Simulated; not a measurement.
**AgPbCl3: what a guessed cell relaxes into**

Where does this trial cell of AgPbCl3 go when cell and atoms are let free?

Computed with an electronic-structure code (DFT PBE, scalar-relativistic, plane waves, PAW, unless a step's input says otherwise).

### 1 The structure to begin with

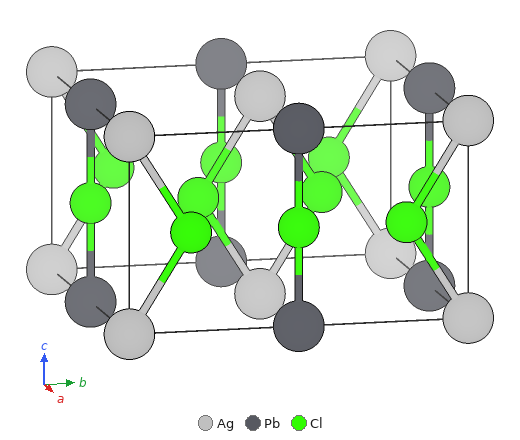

The starting structure, seen slightly off an axis (silver light grey, lead dark grey, chlorine green). Atoms on the faces are drawn again on the opposite ones. The cell drawn here is the conventional one.

As a file:

```
Ag Pb Cl
1.0
     3.87014   -4.03532    0.00000
     3.87014    4.03532    0.00000
     0.00000    0.00000    4.67021
Ag Pb Cl
1 1 3
Cartesian
  0.0000 0.0000 0.0000
  3.8701 0.0000 0.0000
  3.8701 -2.5655 2.3351
  3.8701 2.5655 2.3351
  3.8701 0.0000 2.3351
```

A structure generator made this guess: random cell by space group and Wyckoff sites (Cmmm, No. 65). Lengths come from tabulated atomic sizes and are only a guess.

### 2 Probe: one point on a coarse mesh

input.yaml

```yaml
crystal:
  lattice:
    - [3.87013545, -4.03532428, 0.0]
    - [3.87013545, 4.03532428, 0.0]
    - [0.0, 0.0, 4.67021403]
  atoms:
    - { symbol: Ag, position: [0.0, 0.0, 0.0] }
    - { symbol: Pb, position: [0.5, 0.5, 0.0] }
    - { symbol: Cl, position: [0.81787842, 0.18212158, 0.5] }
    - { symbol: Cl, position: [0.18212158, 0.81787842, 0.5] }
    - { symbol: Cl, position: [0.5, 0.5, 0.5] }
basis:
  ecutwfc: 420
kpoints:
  mp_grid: { grid: [4, 4, 4] }
hamiltonian:
  xc: pbe
scf:
  occupations: { method: gaussian, width: 0.1 }
  lower_state_search: "off"
output:
  forces: true
  stress: true
  eigenvalues: true
```

On the command line:

```
dft run input.yaml --threads 1 --pin off --max-ram 2560MiB --backend cpu --events-out ev --progress --plain --runs-dir out
```

The program printed, shortened:

```text
Warning: RAYON_NUM_THREADS=1 ignored (pool sized by the plan → 1); use --threads N
[...]
Pseudopotentials: kind: paw
Pseudopotential: Ag, paw, valence charge 19, recommended cutoff 420 eV (normal), Ag.paw
Pseudopotential: Pb, paw, valence charge 14, recommended cutoff 420 eV (normal), Pb.paw
Pseudopotential: Cl, paw, valence charge 7, recommended cutoff 420 eV (normal), Cl.paw
Functional definition: PBE
[...]
Crystal: 5 atoms, lattice volume = 145.872 Å³
Basis set: ecut = 420 eV, 2843 PW (Γ), exchange–correlation on 80×80×64 points (8 copies of the dense FFT grid, shifted against one another)
Bands: 33, of which v1, the nominal top of the filled ones, is band 27 counted from 1 (26 counted from 0)
Symmetry: 8 space group operations
[...]
SCF converged after 8 iterations
Free energy (F): -22733.926069 eV
[...]
E sigma→0 (E₀):  -22733.920304 eV
Entropy (-TS):   -0.011530 eV (-2.306 meV/atom)
Fermi energy:    5.736655 eV
[...]
--- Forces (eV/Å), atoms counted from 1 ---
  atom   1  Ag    -0.00000000     0.00000000     0.00000000
  atom   2  Pb     0.00000000     0.00000000     0.00000000
  atom   3  Cl    -0.00000000    -1.16243812    -0.00000000
  atom   4  Cl     0.00000000     1.16243812     0.00000000
  atom   5  Cl     0.00000000     0.00000000     0.00000000
[...]
--- Stress (GPa, compression-positive) ---
       -0.568308      -0.000000      -0.000000
       -0.000000      13.303186       0.000000
       -0.000000       0.000000      20.535677
  P = ⅓ Tr σ = 11.0902 GPa (110.902 kbar)
--- Band table (eV; the first three rows and the last of 21) ---
[...]
```

It took 4.5 s on 1 thread of AMD EPYC 7B13 (Zen 3), shared host; peak memory 0.48 GiB.

The probe gives pressure 11.1 GPa, largest force 1.16 eV/Å, gap on this mesh none (metal). A guess like this is first relaxed loosely on the coarse mesh.

### 3 Spin check on a coarse mesh

input.yaml: that of step 2 with these lines changed.

```diff
@@ -6,3 +6,3 @@
   atoms:
-    - { symbol: Ag, position: [0.0, 0.0, 0.0] }
+    - { symbol: Ag, position: [0.0, 0.0, 0.0], spin: 1.0 }
     - { symbol: Pb, position: [0.5, 0.5, 0.0] }
@@ -24 +24,4 @@
   eigenvalues: true
+  populations: true
+magnetization:
+  spin_polarized: true
```

On the command line:

```
dft run input.yaml --threads 1 --pin off --max-ram 2560MiB --backend cpu --events-out ev --progress --plain --runs-dir out
```

The program printed, shortened:

```text
[...]
SCF converged after 18 iterations
Magnetization: 0.0000 μB (27.0000 up, 27.0000 down)
Absolute magnetization: 0.0000 μB (∫|ρ↑−ρ↓|, with the PAW one-centre terms)
Spin contamination: 0.0000 ħ² per cell (⟨S²⟩ above its minimum at these occupations)
[...]
       -0.000000      13.303416       0.000000
       -0.000000       0.000000      20.535652
  P = ⅓ Tr σ = 11.0902 GPa (110.902 kbar)
--- Band table (eV; the first three rows and the last of 42) ---
[...]
--- Löwdin populations: 5 sites ---
  site symbol       q [e]    m [muB]
     0     Ag     18.4253     0.0000
     1     Pb     13.3886     0.0000
     2     Cl      7.4417     0.0000
     3     Cl      7.4417     0.0000
     4     Cl      7.0456    -0.0000
  spilling = 0.004762 (of n_electrons = 54.000000)
```

Wall time 19 s (1 thread of AMD EPYC 7B13 (Zen 3), shared host); peak memory 0.54 GiB.

By site:

```tsv
atom	Löwdin electrons
Ag1	18.43
Pb2	13.39
Cl3	7.44
Cl4	7.44
Cl5	7.05
```

The Löwdin counts miss 0.26 of the 54 electrons, which the atomic orbitals do not span, so they are no charges.

The same cell is solved with trial moments on Ag. The largest site moment that stays is 0.00 μB and the cell's total 0.00 μB. The workflow keeps spin only above 0.25 μB on a site, so the next run goes without spin.

(Part 1 of 3 ends here.)
